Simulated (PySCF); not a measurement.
## HfFCl: frequency calculation

The run: frequency calculation of HfFCl. Method and program: RKS-based PBE0, Hf def2-TZVP with ECP60, F def2-TZVP, Cl def2-TZVP; non-relativistic Hamiltonian with a scalar-relativistic core potential; density fitting (PySCF 2.14.0).

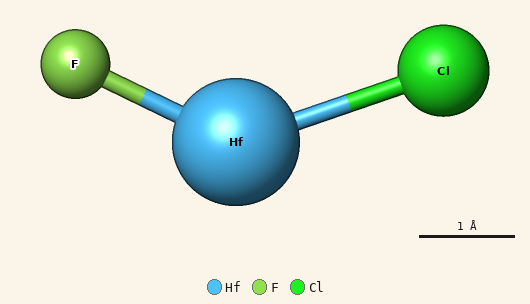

Fig. 1: The structure as given in the input (ball-and-stick view, seen on its broad side). Sticks mark near contacts. Bond lengths as drawn: Cl–Hf 2.31 Å and F–Hf 1.88 Å.

### Input
```python
from pyscf import gto, scf, dft
mol = gto.M(atom='''
Hf    -0.174541     0.000000    -0.202658
F     -1.929116     0.000000     0.472814
Cl     1.944020     0.000000     0.730106''',
    basis={'Hf': 'def2-TZVP', 'F': 'def2-TZVP', 'Cl': 'def2-TZVP'},
    ecp={'Hf': 'def2-TZVP'},
    charge=0, spin=0)
mf = dft.RKS(mol, xc='PBE0')
mf.grids.atom_grid = (75, 302)
aux = {'Hf': 'def2-universal-JKFIT', 'F': 'def2-universal-JKFIT', 'Cl': 'def2-universal-JKFIT'}
mf = mf.density_fit(auxbasis=aux)
mf.conv_tol = 1e-09
mf.diis_space = 10
mf.max_cycle = 60
mf.verbose = 4
mf.kernel()
```

The script is an equivalent of the set-up of the self-consistent field. The run itself was carried out by a driver, which started from the orbitals of the step before it where there was one and computed the further properties.

Hardware: 2 threads of Arm Neoverse N1, 60 GiB of memory available, shared host.

Run as:
```bash
OMP_NUM_THREADS=2 python axn.py task.json out
```

### The program's output
```
init E= -607.943603058344
  HOMO = -0.212669438534434  LUMO = -0.104129539995391  gap/eV = 2.95352
cycle= 1 E= -607.943603058345  delta_E= -5.68e-13  |g|= 7.74e-07  |ddm|= 1.99e-06
  HOMO = -0.212669466791084  LUMO = -0.104129599408988  gap/eV = 2.95352
Extra cycle  E= -607.943603058343  delta_E= 1.59e-12  |g|= 8.82e-07  |ddm|= 1.48e-06
converged SCF energy = -607.943603058343
```

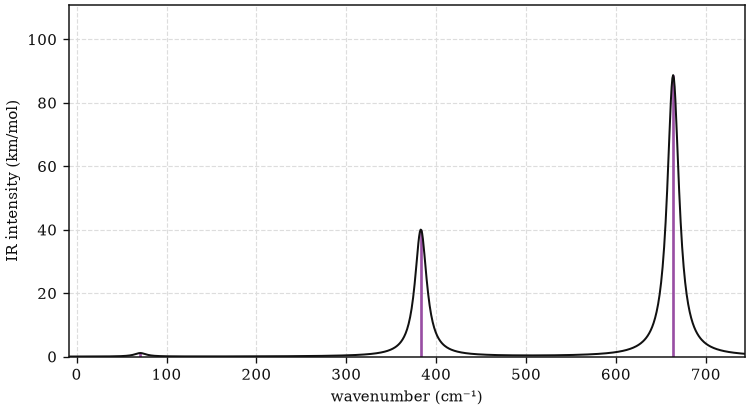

Fig. 2: Harmonic infrared spectrum, unscaled: sticks (degenerate modes added up, dark ones marked on the axis) with a Lorentzian envelope of 16 cm⁻¹ full width, scaled to the tallest stick. 3 modes from 71 to 664 cm⁻¹, none imaginary. The strongest line is at 664 cm⁻¹ (89 km/mol). All modes, in cm⁻¹ (km/mol): 71 (1.1), 383 (40), 664 (89).

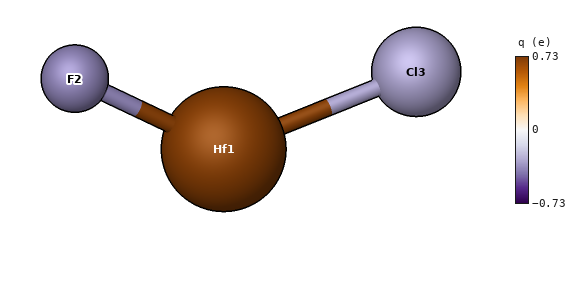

Fig. 3: Mulliken charges, as the colour of each atom (ball-and-stick view, seen at an oblique angle; atoms are numbered from 1 in the order of the input). By element: Hf +0.70, F −0.38 and Cl −0.31 e.

### Key numbers

| quantity | value |
| --- | --- |
| outcome | converged |
| total energy | −607.943603 hartree |
| HOMO | −5.79 eV |
| LUMO | −2.83 eV |
| zero-point energy | 0.002546 hartree |
| dipole moment | 0.93 D |
| wavenumbers, lowest and highest | 71 and 664 cm⁻¹ |
| wall time | 79 s (CPU time 2.5 min) |
| peak memory | 0.93 GiB |
